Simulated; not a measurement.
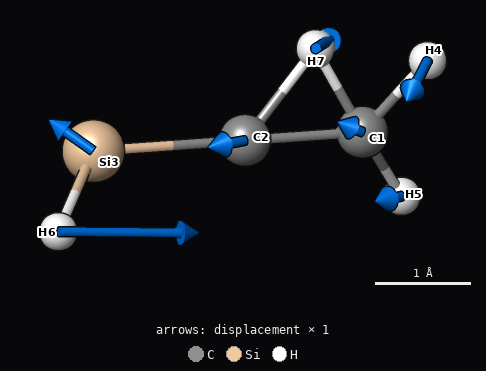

This is a relaxation of C2H4Si. The starting structure is drawn; blue arrows show the displacements, at their true length. The two geometries are superimposed by the best rigid fit.

A ball-and-stick model, seen at a tilt.

All numbers below come from RKS PBE-D4/def2-SVP. (force threshold 0.03 eV/Å; at most 250 steps)

Atoms of which element are displaced furthest, and by how much?

Answer. Hydrogen: up to 1.64 Å, against 0.61 Å for silicon.

Describe the change and its energy.

Answer. Over 17 geometry steps the energy falls by 419.4 kJ/mol. The largest force component goes from 5.6 to 0.012 eV/Å. H6 moves most after the best rigid fit: 1.64 Å. By element the largest moves are H 1.64 Å, Si 0.61 Å, C 0.53 Å. Near-neighbour distances that change, for instance: C2–H6 2.752 → 1.140 Å, C2–H7 1.219 → 2.157 Å, Si3–H6 1.474 → 2.102 Å, C1–C2 1.304 → 1.494 Å. New bonds form, among them: C2–H6 (2.75 → 1.14 Å). Bonds break, among them: Si3–H6 (1.47 → 2.10 Å). Bond angles that change, for instance: C2–C1–H7 61.0° → 111.1°, H5–C1–H7 154.3° → 107.3°, H4–C1–H7 67.2° → 107.5°.

Cost: the run behind this (7 atoms in its input) took 16 s of wall time on 2 threads of Arm Neoverse V1. Command: `dft run in.yaml --threads 2 --pin off --events-out ev --progress --plain --max-ram 4352MiB`. The host was shared with other jobs. The program was a development build.
